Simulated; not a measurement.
## Geometry relaxation, with input and output: Li2Sn (part 1 of 2)

The run: geometry relaxation of Li2Sn (6 atoms in the cell). Method and program: DFT PBE, scalar-relativistic, plane waves, PAW.

The structure was built on a prototype by a generator; it need not be a known phase. The run did not end well. It belongs to a series of runs on one base structure; here: AlB2 type (P6/mmm, No. 191); cell x2, atoms moved at random (sigma 0.1 Å) and cell strained at random (1.5 %), then relaxed without symmetry. Figures and captions count atoms from 1; the log counts them from 0 in places.

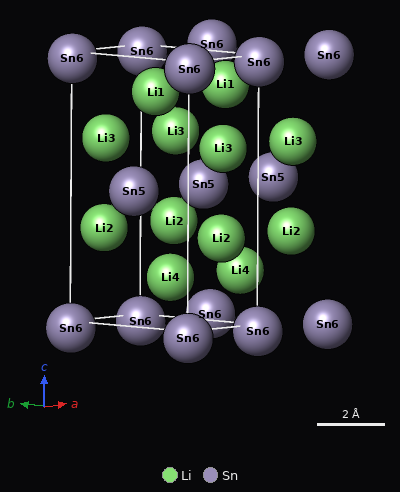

*The input geometry (spheres-only view of the cell of the calculation, repeated 2 × 1 × 1, seen at an oblique angle; atoms are numbered from 1 in the order of the input).*

Input:
```yaml
crystal:
  lattice:
    - [-0.001114318, -0.0240839623, -3.0977832996]
    - [2.3905155426, -4.1518921097, -0.0316265929]
    - [-6.9972184146, -4.0512436689, -0.0350986911]
  atoms:
    - { symbol: Li, position: [0.478241995, 0.56783405, 0.8551520117] }
    - { symbol: Li, position: [0.4741989111, 0.9979865013, 0.3338368195] }
    - { symbol: Li, position: [0.4803661946, 0.9910212992, 0.6667911666] }
    - { symbol: Li, position: [0.5870362802, 0.496669233, 0.1663211908] }
    - { symbol: Sn, position: [-0.0110292665, 0.4573280065, 0.5030540352] }
    - { symbol: Sn, position: [-0.0088141143, -0.01083909, -0.0251552238] }
basis:
  ecutwfc: 420
kpoints:
  mp_grid: { grid: [8, 6, 4] }
hamiltonian:
  xc: pbe
scf:
  occupations: { method: gaussian, width: 0.1 }
output:
  forces: true
  stress: true
  eigenvalues: true
relax:
  adjacent_minimum: "off"
  f_tol: 0.015
  max_steps: 120
  cell: { stress_tol: 0.15 }
```

Launched with:
```bash
dft run input.yaml --threads 1 --pin off --max-ram 2560MiB --backend cpu --events-out ev --progress --plain --runs-dir out
```

The program's output:
```
Engine: dft, aarch64-unknown-linux-gnu
Pseudopotentials: kind: paw
Pseudopotential: Li, paw, valence charge 3, recommended cutoff 420 eV (normal), Li.paw
Pseudopotential: Sn, paw, valence charge 14, recommended cutoff 420 eV (normal), Sn.paw
Functional definition: PBE
  parameter kappa = 0.804
  parameter beta = 0.06672455060314922
  exchange = pbe_x(kappa = kappa, mu = beta*pi^2/3)
  correlation = pbe_c(beta = beta)
Crystal: 6 atoms, lattice volume = 119.989 Å³
Basis set: ecut = 420 eV, 2345 PW (Γ), exchange–correlation on 48×72×120 points (8 copies of the dense FFT grid, shifted against one another)
Bands: 26, of which v1, the nominal top of the filled ones, is band 20 counted from 1 (19 counted from 0)
Symmetry: 1 space group operations
Space group: P1 (ITA 1), of the structure as read, at distance tolerance 4.9e-5 Å
k-points: 100 of 192 (time reversal used)
Non-local potential: Li, projectors of the file, l = 0: 3, l = 1: 2, l = 2: 1
Non-local potential: Sn, projectors of the file, l = 0: 2, l = 1: 2, l = 2: 2, l = 3: 2
PAW form: soft (Blöchl's): semilocal exchange-correlation on the pseudo side does not see the compensation charge
PAW one-centre angular grid: Li, 110 points (default); XC on 64 Gauss nodes
PAW one-centre angular grid: Sn, 590 points (default); XC on 64 Gauss nodes
Initial density: superposition of atomic densities (neutral atoms: chi_scale 0, normalization atom), corrected by the library's trained network
Initial wavefunctions: pseudopotential atomic-orbital guess
Functional: x = pbe(κ = 0.804, μ = 0.2195149727645171), c = pbe(β = 0.06672455060314922)
SCF iter   1: F=—  HF=-12869.151369 eV  |F-HF|=—  |Δ(HF+E_count)|=         —  Δρ=1.40e-3  dr2=5.88e-3  ethr=1.77e-3  ⟨swp⟩=6.8  Hψ=12958  notcnv=0
preconditioner: auto → Kerker (q_TF=auto, 2.272 Å⁻¹)  [metal: Δε(μ)=0.033 eV  Ē_g=6.591 eV  σ=0.100 eV  W_gap=0.18  n_scr=20 (ndim 8)  ℏωp=11.7 eV  f_vac=0.000  D(μ)=1.32/eV (n_scr^D=4)]
SCF iter   2: F=—  HF=-12869.149207 eV  |F-HF|=—  |Δ(HF+E_count)|=   2.16e-3  Δρ=9.90e-4  dr2=2.73e-3  ethr=1.47e-5  ⟨swp⟩=2.4  Hψ=4842  notcnv=0
SCF iter   3: F=—  HF=-12869.148996 eV  |F-HF|=—  |Δ(HF+E_count)|=   2.10e-4  Δρ=4.02e-4  dr2=4.34e-4  ethr=6.83e-6  ⟨swp⟩=2.8  Hψ=3802  notcnv=0
SCF iter   4: F=—  HF=-12869.148870 eV  |F-HF|=—  |Δ(HF+E_count)|=   1.27e-4  Δρ=2.14e-4  dr2=7.33e-5  ethr=1.08e-6  ⟨swp⟩=3.0  Hψ=4089  notcnv=0
SCF iter   5: F=—  HF=-12869.148861 eV  |F-HF|=—  |Δ(HF+E_count)|=   8.19e-6  Δρ=7.73e-5  dr2=8.05e-6  ethr=1.83e-7  ⟨swp⟩=2.0  Hψ=4060  notcnv=0
SCF iter   6: F=—  HF=-12869.148858 eV  |F-HF|=—  |Δ(HF+E_count)|=   3.24e-6  Δρ=2.92e-5  dr2=1.39e-6  ethr=2.01e-8  ⟨swp⟩=2.0  Hψ=3787  notcnv=0
SCF iter   7: F=-12869.148858 eV  HF=-12869.148858 eV  |F-HF|=3.70e-8  |Δ(HF+E_count)|=   5.36e-7  Δρ=3.94e-6  dr2=4.26e-8  ethr=2.50e-10  ⟨swp⟩=7.2  Hψ=12773  notcnv=0
SCF 1 converged in 7 iterations: F = -12869.148858 eV  dr2 = 4.26e-8
  greatest PAW one-centre occupation: 1.000 electrons in one spin orbital (limit 2), on the Li atom at site 0 (counted from 0), in its partial waves of l = 0
relax step   1: F+E_penalty+E_count = -12869.14885760 eV  Δ(F+E_penalty+E_count) = +0.000e0 eV  max|allowed force component| = 1.127e0 eV/Å  Δτ_max = 0.0000 Å  P = -0.951 GPa  Ω = 119.989 Å³  (7 SCF iters, dr2 threshold 1.00e-7 eV, accepted)
Crystal: 6 atoms, lattice volume = 116.418 Å³
Basis set: ecut = 420 eV, 2265 PW (Γ), exchange–correlation on 48×72×120 points (8 copies of the dense FFT grid, shifted against one another)
Initial density: handed on by an earlier stage of this run
Initial wavefunctions: those handed on with the density
iter 1 solved again at ethr=2.27e-4 eV; its pass at ethr=3.10e-3 eV (dr2=9.08e-2 eV) is discarded
SCF iter   1: F=—  HF=-12869.494995 eV  |F-HF|=—  |Δ(HF+E_count)|=         —  Δρ=8.49e-3  dr2=9.11e-2  ethr=2.27e-4  ⟨swp⟩=1.1  Hψ=15320  notcnv=0
preconditioner: auto → Kerker (q_TF=auto, 2.283 Å⁻¹)  [metal: Δε(μ)=0.032 eV  Ē_g=6.733 eV  σ=0.100 eV  W_gap=0.18  n_scr=20 (ndim 8)  ℏωp=11.9 eV  f_vac=0.000  D(μ)=1.27/eV (n_scr^D=4)]
SCF iter   2: F=—  HF=-12869.478876 eV  |F-HF|=—  |Δ(HF+E_count)|=   1.61e-2  Δρ=4.85e-3  dr2=4.16e-2  ethr=2.27e-4  ⟨swp⟩=1.0  Hψ=2600  notcnv=0
SCF iter   3: F=—  HF=-12869.467867 eV  |F-HF|=—  |Δ(HF+E_count)|=   1.10e-2  Δρ=8.06e-4  dr2=2.03e-3  ethr=1.04e-4  ⟨swp⟩=2.0  Hψ=3069  notcnv=0
SCF iter   4: F=—  HF=-12869.467475 eV  |F-HF|=—  |Δ(HF+E_count)|=   3.93e-4  Δρ=3.80e-4  dr2=2.06e-4  ethr=5.09e-6  ⟨swp⟩=2.0  Hψ=3184  notcnv=0
SCF iter   5: F=—  HF=-12869.467469 eV  |F-HF|=—  |Δ(HF+E_count)|=   5.43e-6  Δρ=6.88e-5  dr2=9.65e-6  ethr=5.15e-7  ⟨swp⟩=2.8  Hψ=4160  notcnv=0
SCF iter   6: F=—  HF=-12869.467469 eV  |F-HF|=—  |Δ(HF+E_count)|=   1.69e-7  Δρ=1.77e-5  dr2=1.25e-6  ethr=2.41e-8  ⟨swp⟩=2.7  Hψ=4246  notcnv=0
SCF iter   7: F=-12869.467469 eV  HF=-12869.467469 eV  |F-HF|=1.42e-7  |Δ(HF+E_count)|=   1.37e-7  Δρ=5.52e-6  dr2=1.69e-7  ethr=1.50e-9  ⟨swp⟩=7.0  Hψ=11508  notcnv=0
SCF 2 converged in 7 iterations: F = -12869.467469 eV  dr2 = 1.69e-7
  greatest PAW one-centre occupation: 1.000 electrons in one spin orbital (limit 2), on the Li atom at site 3 (counted from 0), in its partial waves of l = 0
relax step   2: F+E_penalty+E_count = -12869.46746911 eV  Δ(F+E_penalty+E_count) = -3.186e-1 eV  max|allowed force component| = 3.226e-1 eV/Å  Δτ_max = 0.1949 Å  P = -0.604 GPa  Ω = 116.418 Å³  energy of the carried Pulay correction = +2.639e-4 eV  (7 SCF iters, dr2 threshold 6.00e-7 eV, accepted)
Crystal: 6 atoms, lattice volume = 113.747 Å³
Basis set: ecut = 420 eV, 2221 PW (Γ), exchange–correlation on 48×72×120 points (8 copies of the dense FFT grid, shifted against one another)
iter 1 solved again at ethr=1.36e-4 eV; its pass at ethr=3.10e-3 eV (dr2=5.46e-2 eV) is discarded
SCF iter   1: F=—  HF=-12869.542812 eV  |F-HF|=—  |Δ(HF+E_count)|=         —  Δρ=6.95e-3  dr2=5.50e-2  ethr=1.36e-4  ⟨swp⟩=1.0  Hψ=16768  notcnv=0
preconditioner: auto → Kerker (q_TF=auto, 2.292 Å⁻¹)  [metal: Δε(μ)=0.028 eV  Ē_g=6.833 eV  σ=0.100 eV  W_gap=0.15  n_scr=20 (ndim 8)  ℏωp=12.1 eV  f_vac=0.000  D(μ)=1.02/eV (n_scr^D=2)]
SCF iter   2: F=—  HF=-12869.537798 eV  |F-HF|=—  |Δ(HF+E_count)|=   5.01e-3  Δρ=4.06e-3  dr2=2.47e-2  ethr=1.36e-4  ⟨swp⟩=1.0  Hψ=2600  notcnv=0
SCF iter   3: F=—  HF=-12869.533235 eV  |F-HF|=—  |Δ(HF+E_count)|=   4.56e-3  Δρ=5.85e-4  dr2=6.89e-4  ethr=6.16e-5  ⟨swp⟩=2.0  Hψ=2977  notcnv=0
SCF iter   4: F=—  HF=-12869.533224 eV  |F-HF|=—  |Δ(HF+E_count)|=   1.03e-5  Δρ=1.96e-4  dr2=9.12e-5  ethr=1.72e-6  ⟨swp⟩=2.3  Hψ=3397  notcnv=0
SCF iter   5: F=—  HF=-12869.533217 eV  |F-HF|=—  |Δ(HF+E_count)|=   7.33e-6  Δρ=4.80e-5  dr2=5.96e-6  ethr=2.28e-7  ⟨swp⟩=2.9  Hψ=4309  notcnv=0
SCF iter   6: F=—  HF=-12869.533217 eV  |F-HF|=—  |Δ(HF+E_count)|=   3.22e-7  Δρ=1.50e-5  dr2=6.51e-7  ethr=1.49e-8  ⟨swp⟩=2.8  Hψ=4307  notcnv=0
SCF iter   7: F=-12869.533217 eV  HF=-12869.533217 eV  |F-HF|=5.25e-8  |Δ(HF+E_count)|=   5.47e-8  Δρ=4.55e-6  dr2=7.10e-8  ethr=1.50e-9  ⟨swp⟩=6.9  Hψ=11396  notcnv=0
SCF 3 converged in 7 iterations: F = -12869.533217 eV  dr2 = 7.10e-8
relax step   3: F+E_penalty+E_count = -12869.53321651 eV  Δ(F+E_penalty+E_count) = -6.575e-2 eV  max|allowed force component| = 1.983e-2 eV/Å  Δτ_max = 0.1953 Å  P = -0.012 GPa  Ω = 113.747 Å³  energy of the carried Pulay correction = +4.666e-4 eV  (7 SCF iters, dr2 threshold 6.00e-7 eV, accepted)
Crystal: 6 atoms, lattice volume = 113.808 Å³
Basis set: ecut = 420 eV, 2225 PW (Γ), exchange–correlation on 48×72×120 points (8 copies of the dense FFT grid, shifted against one another)
iter 1 solved again at ethr=6.09e-6 eV; its pass at ethr=3.10e-3 eV (dr2=2.44e-3 eV) is discarded
SCF iter   1: F=—  HF=-12869.535513 eV  |F-HF|=—  |Δ(HF+E_count)|=         —  Δρ=2.01e-3  dr2=2.68e-3  ethr=6.09e-6  ⟨swp⟩=2.1  Hψ=14465  notcnv=0
preconditioner: auto → Kerker (q_TF=auto, 2.292 Å⁻¹)  [metal: Δε(μ)=0.019 eV  Ē_g=6.850 eV  σ=0.100 eV  W_gap=0.11  n_scr=20 (ndim 8)  ℏωp=12.1 eV  f_vac=0.000  D(μ)=1.10/eV (n_scr^D=2)]
SCF iter   2: F=—  HF=-12869.535967 eV  |F-HF|=—  |Δ(HF+E_count)|=   4.54e-4  Δρ=1.18e-3  dr2=1.10e-3  ethr=6.09e-6  ⟨swp⟩=1.0  Hψ=2600  notcnv=0
SCF iter   3: F=—  HF=-12869.536093 eV  |F-HF|=—  |Δ(HF+E_count)|=   1.26e-4  Δρ=1.40e-4  dr2=2.50e-5  ethr=2.75e-6  ⟨swp⟩=1.7  Hψ=2792  notcnv=0
SCF iter   4: F=—  HF=-12869.536106 eV  |F-HF|=—  |Δ(HF+E_count)|=   1.30e-5  Δρ=3.79e-5  dr2=1.84e-6  ethr=6.25e-8  ⟨swp⟩=3.0  Hψ=4671  notcnv=0
SCF iter   5: F=—  HF=-12869.536106 eV  |F-HF|=—  |Δ(HF+E_count)|=   3.67e-8  Δρ=1.15e-5  dr2=1.82e-7  ethr=4.60e-9  ⟨swp⟩=2.1  Hψ=4141  notcnv=0
SCF iter   6: F=-12869.536106 eV  HF=-12869.536106 eV  |F-HF|=7.16e-9  |Δ(HF+E_count)|=   1.25e-7  Δρ=3.47e-6  dr2=2.80e-8  ethr=3.70e-10  ⟨swp⟩=5.9  Hψ=10423  notcnv=0
SCF 4 converged in 6 iterations: F = -12869.536106 eV  dr2 = 2.80e-8
relax step   4: F+E_penalty+E_count = -12869.53610606 eV  Δ(F+E_penalty+E_count) = -2.890e-3 eV  max|allowed force component| = 5.649e-3 eV/Å  Δτ_max = 0.0964 Å  P = +0.077 GPa  Ω = 113.808 Å³  energy of the carried Pulay correction = +4.619e-4 eV  (6 SCF iters, dr2 threshold 1.48e-7 eV, accepted)
Crystal: 6 atoms, lattice volume = 113.999 Å³
Basis set: ecut = 420 eV, 2227 PW (Γ), exchange–correlation on 48×72×120 points (8 copies of the dense FFT grid, shifted against one another)
iter 1 solved again at ethr=3.33e-7 eV; its pass at ethr=3.10e-3 eV (dr2=1.33e-4 eV) is discarded
```

The PBE cell relaxation behind this (6 atoms in its input) was stopped at its time limit after 6 min of wall time on one thread of Arm Neoverse N1, with a peak memory of 0.52 GiB. The host was shared, and the program was a development build.
